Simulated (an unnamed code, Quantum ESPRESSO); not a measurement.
# Pt(110), 5 layers against a metal electrode: the electrode's level over the Fermi level at a withheld member of a series

Method. Quantum ESPRESSO 7.5, PBE, GBRV ultrasoft. The slab is relaxed neutral, then held. ESM with bc3: vacuum below and a metal electrode about 6 Å above the top atoms. Cold smearing of 0.02 Ry. Charges are set per cell from the starting area. The slabs take the lattice constants of the bulk relaxed by the same program. The series steps the charge of the slab (positive: electrons removed).

```
charge of the slab  electrode's level over the Fermi level (eV)
     1 ×10¹³ e/cm²                                        5.955
     2 ×10¹³ e/cm²                                        6.813
     3 ×10¹³ e/cm²                                        7.677
   4.5 ×10¹³ e/cm²                                        8.984
     6 ×10¹³ e/cm²                                       10.299
     8 ×10¹³ e/cm²                                       12.069
```

**Question.** What is the electrode's level over the Fermi level at 7 ×10¹³ e/cm²?

**Worked estimate.** The rows at 6 ×10¹³ e/cm² and 8 ×10¹³ e/cm² give a slope of (12.069 − (10.299))/(8 − (6)) = 0.885, so a straight line gives 11.184 eV. A parabola through these and the row at 4.5 ×10¹³ e/cm² gives 11.182 eV.

What the calculation gave: 11.182 eV. The line misses by +0.002 and the parabola by 0.000 eV. Both misses are under 5 % of the step from the nearer row.

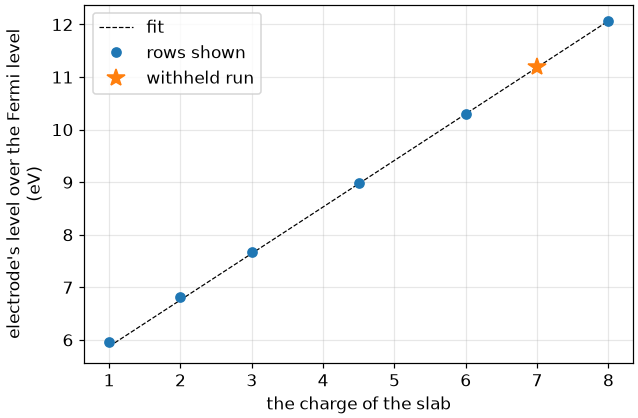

The rows shown, the fit and the withheld run.

Caveats: Vacuum fills the gap; ions don't answer the charge; added electrons can spill towards the electrode at the most negative charges. Charges count on the starting cell, which the relaxation changed by some per cent. Members without a usable value, or on the other side of zero field or charge, are not listed.

Measured cost of this study's runs, whether or not they are used above (Quantum ESPRESSO's pw.x, SCF, PBE, Pt, 5 atoms, k-mesh 8×12×1, cutoff 40 Ry): 10 runs, 79 s to 2.3 min each, on 4 MPI ranks of Intel Xeon Platinum 8559C (Emerald Rapids), shared host.

[Logs are printed without paths, hosts, clocks, repeated set-up lines and the standing remarks that a program may print on its own settings, such as how far it seeks lower states.]
